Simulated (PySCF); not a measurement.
The calculation's input:

```
{"job": {"kind": "nmr", "xc": "PBE0", "basis": "pcSseg-1"}, "charge": 0, "multiplicity": 1}
C      2.797294    -0.099952     0.411558
C      1.313134    -0.051416     0.762889
C      0.470091    -0.398498    -0.439172
C      0.060071     0.655723    -1.414499
C     -0.978706     0.003990    -0.536760
Si    -1.804840     0.982908     0.864147
C     -1.941398    -0.950407    -1.172634
Cl    -2.594240    -2.039561     0.085040
Cl    -1.255753    -1.951195    -2.478728
H      3.015987     0.592022    -0.398372
H      3.079918    -1.100015     0.090804
H      3.405141     0.169710     1.271555
H      1.106209    -0.758620     1.570040
H      1.056044     0.948246     1.118202
H      0.720505    -1.366813    -0.859236
H      0.319624     1.680998    -1.195392
H      0.064221     0.420764    -2.468438
H     -1.638257     0.274818     2.128919
H     -1.181001     2.306040     0.921694
H     -3.221049     1.135448     0.532627
H     -2.801913    -0.437249    -1.608148
```

Command:

```sh
OMP_NUM_THREADS=1 python probes_run.py task.json out
```

Geometry: GFN2-xTB.

All numbers below come from PySCF 2.14.0, PBE0/pcSseg-1, SCF density, gas phase, non-relativistic.

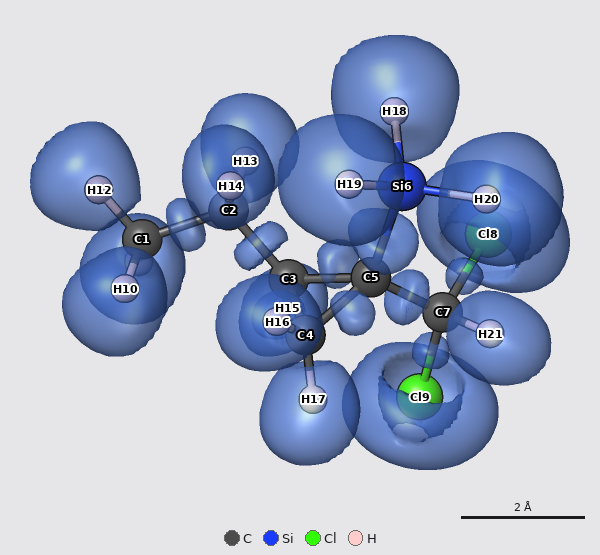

C$_{6}$H$_{12}$Cl$_{2}$Si. Isosurface of the electron localisation function at 0.8 (blue), seen at an oblique angle. Core shells and regions of very low density are left out.

Where are the electrons localised?

At this value the surface marks out six regions between bonded C–C atoms (shared pairs), two regions between bonded C–Cl atoms (shared pairs), one region between bonded C–Si atoms (shared pairs), twelve regions around hydrogen nuclei and two rings or bowls of non-bonding electrons around Cl.

Values along some short contacts:
C–C (1.49 Å): the ELF peaks at about 0.90 between the atoms (a shared electron pair). C–Cl (1.78 Å): the ELF peaks at about 0.90 between the atoms: a shared electron pair.

Time and hardware: the PBE0/pcSseg-1 NMR shielding run behind this (21 atoms in its input) needed 77 s on one thread of Arm Neoverse V1, with a peak memory of 1.1 GiB. The host was shared with other jobs, which can slow a run.
